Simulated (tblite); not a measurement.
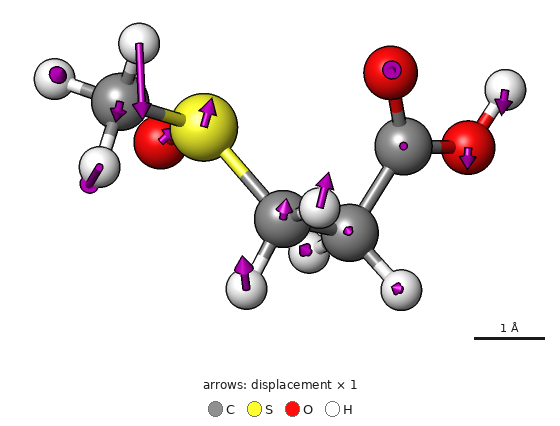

This is a relaxation of C$_{4}$H$_{8}$O$_{3}$S. The starting structure is drawn; purple arrows show the displacements, at their true length. The two geometries are superimposed by the best rigid fit.

A ball-and-stick model, seen at a tilt.

The calculation used GFN2-xTB geometry optimisation, gas phase in tblite 0.8.0. 

Question: Atoms of which element are displaced furthest, and by how much?

Answer: Hydrogen: up to 1.14 Å, against 0.45 Å for sulfur.

Question: What did the optimiser do to the structure, and how much energy did it gain?

Answer: The largest move after the best rigid fit is that of an H atom, 1.14 Å. Largest moves by element: H 1.14 Å, S 0.45 Å, O 0.43 Å, C 0.33 Å. Some distances before and after: C–S 1.769 → 1.856 Å, C–S 1.789 → 1.873 Å, C–O 1.279 → 1.203 Å, C–O 1.394 → 1.334 Å. Among the angles between lasting bonds that change: C–S–C 113.5° → 94.3°, C–O–H 119.9° → 110.5°, S–C–H 114.6° → 106.4°. Among other motions, groups turn about C–S by about 20°. Over 145 geometry steps the energy falls by 37.1 kcal/mol. Cost: 1.1 s on 1 thread of AMD EPYC 7B13, on a shared host.
